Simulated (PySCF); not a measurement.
## Spin–spin coupling calculation of C3H10N2Si

- system: C3H10N2Si
- method: CAM-B3LYP/6-311G** indirect spin-spin coupling, non-relativistic, gas phase (PySCF 2.14.0)

The run did not end well. The geometry comes from this level: GFN2-xTB.

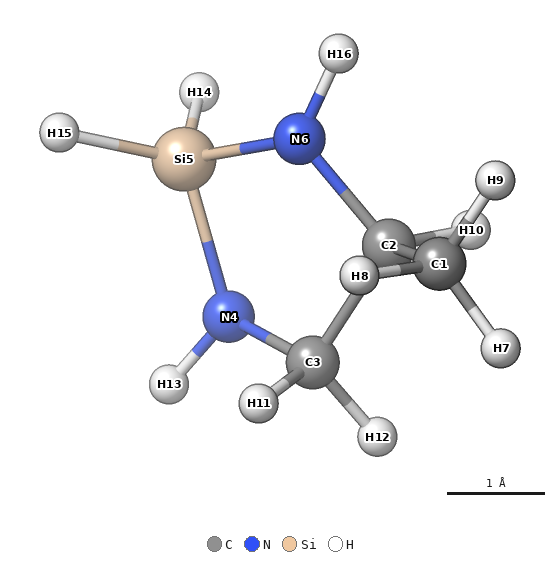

The structure (ball-and-stick view, seen at a tilt; atoms are numbered from 1 in the order of the input). Bond lengths as drawn: C–C 1.52 to 1.53 Å, C–H 1.09 to 1.10 Å, C–N 1.45 Å, H–N 1.01 Å, H–Si 1.47 Å and N–Si 1.72 Å.

**Input**
```
{"job": {"kind": "j", "xc": "CAM-B3LYP", "basis": "6-311G**", "scf": {"max_cycle": 5}}, "charge": 0, "multiplicity": 1}
C     -2.038797     0.042973     0.028415
C     -0.588846    -0.123260     0.470091
C      0.175313    -1.107824    -0.420121
N      1.576361    -0.777624    -0.283030
Si     1.804443     0.900926     0.024906
N      0.135206     1.127448     0.362406
H     -2.549340    -0.917065     0.042340
H     -2.072612     0.449666    -0.979684
H     -2.562007     0.724808     0.695473
H     -0.570623    -0.497980     1.506564
H     -0.171533    -1.000767    -1.457822
H     -0.004914    -2.140842    -0.104161
H      2.179644    -1.323126    -0.875147
H      2.766960     1.006165     1.124960
H      2.141943     1.785905    -1.094914
H     -0.228796     1.859541     0.948314
```

The first line tells a small driver script what to run in PySCF; the rest is the geometry in Å.

Machine: 1 CPU thread, shared host.

Run as:
```bash
OMP_NUM_THREADS=1 python <driver script> task.json out
```

**Log**
```
final grid: 121256 points
cycle   1  E = -519.2564308896  dE =  8.859e-01  |g| = 5.399e-01  |ddm| = 3.060e+00
cycle   2  E = -519.2514015922  dE =  5.029e-03  |g| = 5.848e-01  |ddm| = 8.727e-01
cycle   3  E = -519.3191950180  dE = -6.779e-02  |g| = 5.047e-02  |ddm| = 4.656e-01
cycle   4  E = -519.3196505240  dE = -4.555e-04  |g| = 2.224e-02  |ddm| = 5.388e-02
cycle   5  E = -519.3197585914  dE = -1.081e-04  |g| = 4.446e-03  |ddm| = 1.869e-02
SCF not converged, last energy = -519.3197585914
```

**Outcome**

```tsv
quantity	value
outcome	not converged
total energy	−519.319759 hartree
HOMO	−7.75 eV
LUMO	1.52 eV
dipole moment	0.51 D
wall time	8.2 s
peak memory	0.84 GiB
```

Some settings of this run were drawn to be unusual or wrong. The run did not converge. At least one of its steps failed, so the values that rest on that step are not results.

Hardware: one thread of Arm Neoverse V1. The machine was shared with other jobs.
